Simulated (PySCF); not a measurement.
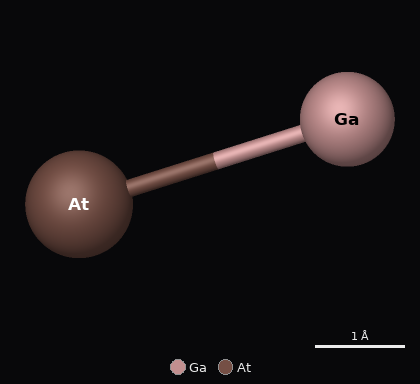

A diatomic species, drawn at its CCSD(T)/def2-SVP (UHF) bond length. Charge +1, doublet. Singly occupied orbitals: π↑. Program: PySCF 2.14.0; Ga def2-SVP, At def2-SVP with ECP60; scalar-relativistic core potentials.

Give the equilibrium distance, the harmonic wavenumber and the dissociation energy to ground-configuration atoms with CCSD(T)/def2-SVP (UHF); CCSD/def2-SVP (UHF); HF/def2-SVP (UHF); LDA/def2-SVP (UKS); M06-L/def2-SVP (UKS); MP2/def2-SVP (UHF); PBE0/def2-SVP (UKS); SCS-MP2/def2-SVP (UHF); r2SCAN/def2-SVP (UKS).

The species is GaAt⁺.

| level | r_e (Å) | ω_e (cm⁻¹) | D_e (eV) |
| --- | --- | --- | --- |
| CCSD(T)/def2-SVP (UHF) | 3.234 | 89 | 0.54 |
| CCSD/def2-SVP (UHF) | 3.261 | 85 | 0.51 |
| HF/def2-SVP (UHF) | 3.446 | 66 | 0.35 |
| LDA/def2-SVP (UKS) | 3.042 | 118 | 1.03 |
| M06-L/def2-SVP (UKS) | 3.230 | 93 | 0.74 |
| MP2/def2-SVP (UHF) | 3.243 | 87 | 0.53 |
| PBE0/def2-SVP (UKS) | 3.151 | 102 | 0.72 |
| SCS-MP2/def2-SVP (UHF) | 3.277 | 83 | 0.49 |
| r2SCAN/def2-SVP (UKS) | 3.123 | 106 | 0.78 |
